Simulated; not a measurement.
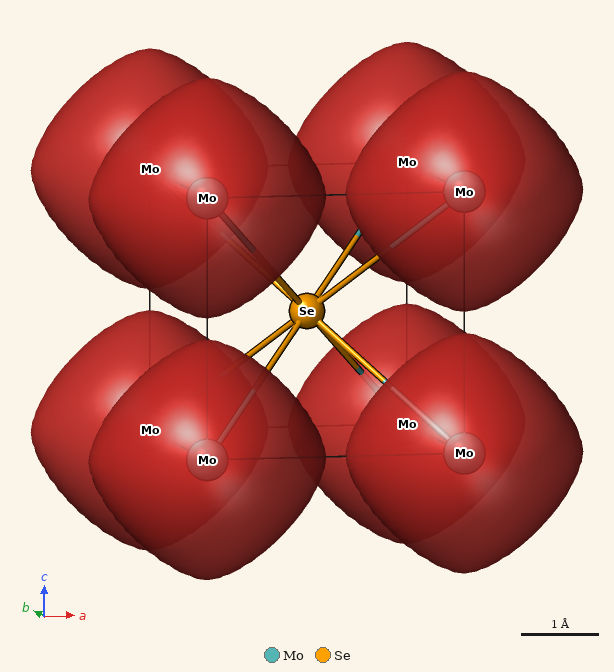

MoSe. Isosurfaces of the spin density at +0.08 (red) and −0.08 e/Å³ (blue), seen slightly off an axis. Sticks mark near contacts.

Space group Pm-3m; started from the CsCl (B2) prototype, which need not be the ambient phase; computed pressure about 7 GPa in this cell; Hubbard U of 4.38 eV on Mo d only; spin-polarised.

Method: DFT PBE+U, scalar-relativistic, plane waves, PAW.

Core electrons are frozen (PAW), and the valence fields are smoothed inside the atomic spheres.

```xyz
2
Lattice="3.4365 0.0000 0.0000 0.0000 3.4365 0.0000 0.0000 0.0000 3.4365" Properties=species:S:1:pos:R:3 pbc="T T T"
Mo    0.0000    0.0000    0.0000
Se    1.7182    1.7182    1.7182
```

### Where is the spin, and how is it ordered?

The largest spin moments sit on Mo: +3.6 μB in one cell of 2 atoms, with smaller moments on other sites: Se (up to −0.33 μB): parallel main moments, as the calculation's own cell holds one site of this kind. The cell of the calculation (2 atoms) carries 4.0 μB of net spin moment. Only one sign reaches the isovalue.

The PBE+U single point behind this (2 atoms in its input) needed 16 s (wall time) on one thread of Arm Neoverse V1, with a peak memory of 0.43 GiB. The command was `dft run input.yaml --threads 1 --pin off --max-ram 2560MiB --backend cpu --events-out ev --progress --plain --runs-dir out`. The host was shared with other jobs. The program was a development build.
